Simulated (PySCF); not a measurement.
**PH3: NMR shifts at several levels of theory**

Aim: compute the NMR shifts of PH3 (`P`) at several levels, and see how far they spread and what each costs.

The runs use PySCF 2.14.0, with density-fitted response routines of our own; the level of theory stands in each step. All values are computed, except where a source is named. Atoms count from 0, in the outputs and in this text.

## 1. The molecule as given

4 atoms, charge 0, multiplicity 1; geometry from: GFN2-xTB.

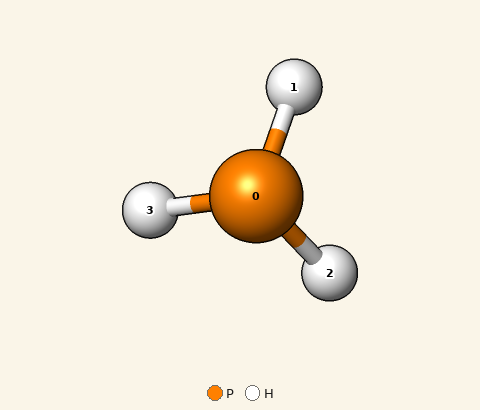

The starting geometry (phosphorus orange, hydrogen white), atoms numbered; sticks join atoms by distance.

## 2. NMR shieldings: WP04/cc-pVDZ

Job settings and geometry (Å):

```
{"job": {"kind": "nmr", "xc": "WP04", "basis": "cc-pVDZ", "pop": false}, "charge": 0, "multiplicity": 1}
P     -0.001477     0.003466     0.570380
H     -0.558658     1.008622    -0.205648
H      1.158342    -0.016325    -0.189555
H     -0.587973    -0.990990    -0.198030
```

Method: GIAO WP04/cc-pVDZ NMR shielding, non-relativistic, gas phase.

On the command line:

```console
> OMP_NUM_THREADS=1 python probes_run.py task.json out
```

The driver reads the jobs from task.json and runs them one after another.

Output:

```text
coarse grid: 3488 points
cycle   1  E = -346.8391782413  dE = -1.307e-01  |g| = 1.289e-01  |ddm| = 3.712e+00
cycle   2  E = -346.8420774901  dE = -2.899e-03  |g| = 1.074e-01  |ddm| = 1.025e+00
cycle   3  E = -346.8460896011  dE = -4.012e-03  |g| = 7.346e-03  |ddm| = 3.915e-01
cycle   4  E = -346.8461095321  dE = -1.993e-05  |g| = 2.891e-03  |ddm| = 2.061e-02
cycle   5  E = -346.8461129212  dE = -3.389e-06  |g| = 5.720e-05  |ddm| = 6.493e-03
final grid: 28048 points
cycle   6  E = -346.8501494597  dE = -1.222e-06  |g| = 3.591e-04  |ddm| = 7.276e-03
cycle   7  E = -346.8501494749  dE = -1.513e-08  |g| = 2.732e-04  |ddm| = 2.096e-03
cycle   8  E = -346.8501495012  dE = -2.631e-08  |g| = 2.437e-05  |ddm| = 9.849e-04
cycle   9  E = -346.8501495014  dE = -2.325e-10  |g| = 5.342e-06  |ddm| = 7.282e-05
converged SCF energy = -346.8501495014

GIAO shielding tensors (ppm)
atom      isotropic    diamagn.    paramagn.     s11        s22        s33       span
  0 P      611.965     966.820    -354.855    579.292    628.281    628.321     49.029
  1 H       30.975      31.080      -0.105     26.772     28.063     38.089     11.317
  2 H       30.974      31.077      -0.103     26.772     28.063     38.089     11.317
  3 H       30.973      31.078      -0.105     26.770     28.062     38.086     11.316
```

It took 0.4 s on 1 thread, shared host.

Shifts follow as δ = σ(reference) − σ, with reference shieldings (ppm) from runs at the same level and on the same kind of geometry: 1H TMS 32.00, 31P PH3 612.0. The references are single molecules in the gas phase, so shifts against H2O, NH3, PH3, H3PO4 or CFCl3 are not on the usual liquid scales and can be off by tens of ppm. This molecule is itself the reference for 31P, where its shift is zero by definition. Atoms listed in one row are averaged.

```
     atoms               environment  σ (ppm)  δ (ppm)
H1, H2, H3  hydrogen on a phosphorus    30.97     1.03
        P0  phosphorus bonded to 3 H    612.0      0.0
```

## 3. NMR shieldings: B97-2/cc-pVDZ

Job settings and geometry (Å):

```
{"job": {"kind": "nmr", "xc": "B97-2", "basis": "cc-pVDZ", "pop": false}, "charge": 0, "multiplicity": 1}
P     -0.001477     0.003466     0.570380
H     -0.558658     1.008622    -0.205648
H      1.158342    -0.016325    -0.189555
H     -0.587973    -0.990990    -0.198030
```

Method: GIAO B97-2/cc-pVDZ NMR shielding, non-relativistic, gas phase.

Output:

```text
coarse grid: 3488 points
cycle   1  E = -343.1498599910  dE = -1.271e-01  |g| = 7.585e-02  |ddm| = 3.111e+00
cycle   2  E = -343.1511983215  dE = -1.338e-03  |g| = 6.040e-02  |ddm| = 4.963e-01
cycle   3  E = -343.1524606356  dE = -1.262e-03  |g| = 2.732e-03  |ddm| = 1.953e-01
cycle   4  E = -343.1524631315  dE = -2.496e-06  |g| = 1.220e-03  |ddm| = 7.870e-03
final grid: 28048 points
cycle   5  E = -343.1576143745  dE = -2.899e-06  |g| = 1.471e-03  |ddm| = 2.183e-02
cycle   6  E = -343.1576146636  dE = -2.890e-07  |g| = 1.234e-03  |ddm| = 7.472e-03
cycle   7  E = -343.1576152173  dE = -5.538e-07  |g| = 1.868e-05  |ddm| = 3.535e-03
cycle   8  E = -343.1576152174  dE = -1.327e-10  |g| = 4.848e-06  |ddm| = 5.844e-05
converged SCF energy = -343.1576152174

GIAO shielding tensors (ppm)
atom      isotropic    diamagn.    paramagn.     s11        s22        s33       span
  0 P      648.185     966.306    -318.121    604.821    669.848    669.885     65.064
  1 H       30.612      30.412       0.199     26.167     27.374     38.293     12.126
  2 H       30.611      30.410       0.201     26.167     27.374     38.293     12.126
  3 H       30.609      30.410       0.199     26.165     27.372     38.290     12.125
```

Wall time 0.4 s (1 thread, shared host).

This run: δ P0 0.0, H1 1.25 ppm (means over like atoms).

## 4. NMR shieldings: BHandHLYP/cc-pVDZ

Job settings and geometry (Å):

```
{"job": {"kind": "nmr", "xc": "BHandHLYP", "basis": "cc-pVDZ", "pop": false}, "charge": 0, "multiplicity": 1}
P     -0.001477     0.003466     0.570380
H     -0.558658     1.008622    -0.205648
H      1.158342    -0.016325    -0.189555
H     -0.587973    -0.990990    -0.198030
```

With the program's defaults for keys left out, this is: GIAO BHandHLYP/cc-pVDZ NMR shielding, non-relativistic, gas phase.

Output:

```text
coarse grid: 3488 points
cycle   1  E = -343.1248422649  dE = -1.535e-01  |g| = 8.096e-02  |ddm| = 2.923e+00
cycle   2  E = -343.1281715092  dE = -3.329e-03  |g| = 3.576e-02  |ddm| = 2.839e-01
cycle   3  E = -343.1286033788  dE = -4.319e-04  |g| = 6.513e-03  |ddm| = 1.165e-01
cycle   4  E = -343.1286281022  dE = -2.472e-05  |g| = 9.181e-04  |ddm| = 2.243e-02
cycle   5  E = -343.1286284860  dE = -3.837e-07  |g| = 1.903e-04  |ddm| = 3.704e-03
final grid: 28048 points
cycle   6  E = -343.1304909942  dE = -4.179e-07  |g| = 5.200e-04  |ddm| = 6.336e-03
cycle   7  E = -343.1304910582  dE = -6.407e-08  |g| = 2.618e-04  |ddm| = 2.693e-03
cycle   8  E = -343.1304910802  dE = -2.198e-08  |g| = 9.585e-06  |ddm| = 9.302e-04
cycle   9  E = -343.1304910802  dE = -4.621e-11  |g| = 2.468e-06  |ddm| = 2.421e-05
converged SCF energy = -343.1304910802

GIAO shielding tensors (ppm)
atom      isotropic    diamagn.    paramagn.     s11        s22        s33       span
  0 P      652.331     965.467    -313.135    613.105    671.925    671.964     58.859
  1 H       30.671      30.562       0.109     26.228     27.399     38.386     12.158
  2 H       30.671      30.560       0.111     26.227     27.399     38.385     12.158
  3 H       30.669      30.559       0.109     26.226     27.397     38.383     12.157
```

Run time: 0.4 s. Hardware: 1 thread, shared host.

Key values: δ P0 0.0, H1 1.27 ppm (means over like atoms).

## 5. Shielding tensors: CAM-B3LYP/cc-pVDZ

Job settings and geometry (Å):

```
{"job": {"kind": "nmr", "xc": "CAM-B3LYP", "basis": "cc-pVDZ", "pop": false}, "charge": 0, "multiplicity": 1}
P     -0.001477     0.003466     0.570380
H     -0.558658     1.008622    -0.205648
H      1.158342    -0.016325    -0.189555
H     -0.587973    -0.990990    -0.198030
```

With the program's defaults for keys left out, this is: GIAO CAM-B3LYP/cc-pVDZ NMR shielding, non-relativistic, gas phase.

Output:

```text
coarse grid: 3488 points
cycle   1  E = -343.1300302950  dE = -1.585e-01  |g| = 8.024e-02  |ddm| = 2.958e+00
cycle   2  E = -343.1330945010  dE = -3.064e-03  |g| = 4.023e-02  |ddm| = 2.986e-01
cycle   3  E = -343.1336282880  dE = -5.338e-04  |g| = 5.342e-03  |ddm| = 1.224e-01
cycle   4  E = -343.1336473243  dE = -1.904e-05  |g| = 1.327e-03  |ddm| = 2.155e-02
cycle   5  E = -343.1336480904  dE = -7.660e-07  |g| = 2.114e-04  |ddm| = 5.328e-03
final grid: 28048 points
cycle   6  E = -343.1366981185  dE = -5.361e-07  |g| = 5.890e-04  |ddm| = 6.404e-03
cycle   7  E = -343.1366981956  dE = -7.716e-08  |g| = 3.138e-04  |ddm| = 3.032e-03
cycle   8  E = -343.1366982260  dE = -3.036e-08  |g| = 1.025e-05  |ddm| = 1.077e-03
cycle   9  E = -343.1366982260  dE = -5.144e-11  |g| = 2.908e-06  |ddm| = 2.676e-05
converged SCF energy = -343.1366982260

GIAO shielding tensors (ppm)
atom      isotropic    diamagn.    paramagn.     s11        s22        s33       span
  0 P      650.130     965.552    -315.422    607.833    671.259    671.298     63.466
  1 H       30.588      30.420       0.167     26.143     27.336     38.284     12.140
  2 H       30.587      30.418       0.169     26.143     27.336     38.283     12.140
  3 H       30.585      30.418       0.167     26.141     27.334     38.281     12.140
```

It took 0.4 s on 1 thread, shared host.

Key values: δ P0 0.0, H1 1.20 ppm (means over like atoms).

## 6. Shielding tensors: wB97X-D/cc-pVDZ

Job settings and geometry (Å):

```
{"job": {"kind": "nmr", "xc": "wB97X-D", "basis": "cc-pVDZ", "pop": false}, "charge": 0, "multiplicity": 1}
P     -0.001477     0.003466     0.570380
H     -0.558658     1.008622    -0.205648
H      1.158342    -0.016325    -0.189555
H     -0.587973    -0.990990    -0.198030
```

Level: GIAO wB97X-D/cc-pVDZ NMR shielding, non-relativistic, gas phase.

Output:

```text
coarse grid: 3488 points
cycle   1  E = -343.1215086476  dE = -1.745e-01  |g| = 9.672e-02  |ddm| = 2.930e+00
cycle   2  E = -343.1259987583  dE = -4.490e-03  |g| = 4.192e-02  |ddm| = 3.300e-01
cycle   3  E = -343.1265815254  dE = -5.828e-04  |g| = 6.282e-03  |ddm| = 1.163e-01
cycle   4  E = -343.1266112472  dE = -2.972e-05  |g| = 1.753e-03  |ddm| = 2.521e-02
cycle   5  E = -343.1266127572  dE = -1.510e-06  |g| = 2.716e-04  |ddm| = 7.364e-03
final grid: 28048 points
cycle   6  E = -343.1337018149  dE = -1.059e-05  |g| = 1.041e-03  |ddm| = 1.964e-02
cycle   7  E = -343.1337023471  dE = -5.322e-07  |g| = 3.857e-04  |ddm| = 4.264e-03
cycle   8  E = -343.1337024045  dE = -5.734e-08  |g| = 1.070e-04  |ddm| = 1.708e-03
cycle   9  E = -343.1337024108  dE = -6.294e-09  |g| = 9.328e-06  |ddm| = 4.993e-04
cycle  10  E = -343.1337024109  dE = -1.100e-10  |g| = 2.643e-06  |ddm| = 7.118e-05
converged SCF energy = -343.1337024109

GIAO shielding tensors (ppm)
atom      isotropic    diamagn.    paramagn.     s11        s22        s33       span
  0 P      650.217     966.048    -315.831    605.742    672.436    672.474     66.732
  1 H       30.617      30.492       0.124     26.155     27.345     38.349     12.194
  2 H       30.615      30.489       0.126     26.154     27.344     38.348     12.194
  3 H       30.614      30.490       0.124     26.153     27.343     38.346     12.193
```

It took 0.4 s on 1 thread, shared host.

In short: δ P0 0.0, H1 1.26 ppm (means over like atoms).

## 7. Shielding tensors: LC-wPBE/cc-pVDZ

Job settings and geometry (Å):

```
{"job": {"kind": "nmr", "xc": "LC-wPBE", "basis": "cc-pVDZ", "pop": false}, "charge": 0, "multiplicity": 1}
P     -0.001477     0.003466     0.570380
H     -0.558658     1.008622    -0.205648
H      1.158342    -0.016325    -0.189555
H     -0.587973    -0.990990    -0.198030
```

Level: GIAO LC-wPBE/cc-pVDZ NMR shielding, non-relativistic, gas phase.

Output:

```text
coarse grid: 3488 points
cycle   1  E = -343.0158856183  dE = -1.912e-01  |g| = 1.091e-01  |ddm| = 2.859e+00
cycle   2  E = -343.0221769839  dE = -6.291e-03  |g| = 3.424e-02  |ddm| = 3.022e-01
cycle   3  E = -343.0226379482  dE = -4.610e-04  |g| = 7.845e-03  |ddm| = 8.716e-02
cycle   4  E = -343.0226905969  dE = -5.265e-05  |g| = 2.054e-03  |ddm| = 2.881e-02
cycle   5  E = -343.0226929313  dE = -2.334e-06  |g| = 3.641e-04  |ddm| = 8.796e-03
final grid: 28048 points
cycle   6  E = -343.0322212381  dE = -4.315e-06  |g| = 1.112e-03  |ddm| = 2.266e-02
cycle   7  E = -343.0322216101  dE = -3.720e-07  |g| = 4.162e-04  |ddm| = 3.574e-03
cycle   8  E = -343.0322216581  dE = -4.800e-08  |g| = 6.681e-05  |ddm| = 1.590e-03
cycle   9  E = -343.0322216623  dE = -4.170e-09  |g| = 9.023e-06  |ddm| = 5.101e-04
cycle  10  E = -343.0322216623  dE = -5.758e-11  |g| = 1.396e-06  |ddm| = 5.121e-05
converged SCF energy = -343.0322216623

GIAO shielding tensors (ppm)
atom      isotropic    diamagn.    paramagn.     s11        s22        s33       span
  0 P      651.954     966.093    -314.138    606.303    674.760    674.800     68.497
  1 H       30.504      30.387       0.118     25.979     27.165     38.369     12.390
  2 H       30.504      30.385       0.119     25.978     27.164     38.369     12.390
  3 H       30.502      30.384       0.118     25.977     27.163     38.366     12.389
```

It took 0.6 s on 1 thread, shared host.

Key values: δ P0 0.0, H1 1.30 ppm (means over like atoms).

[end of part 1 of 2]
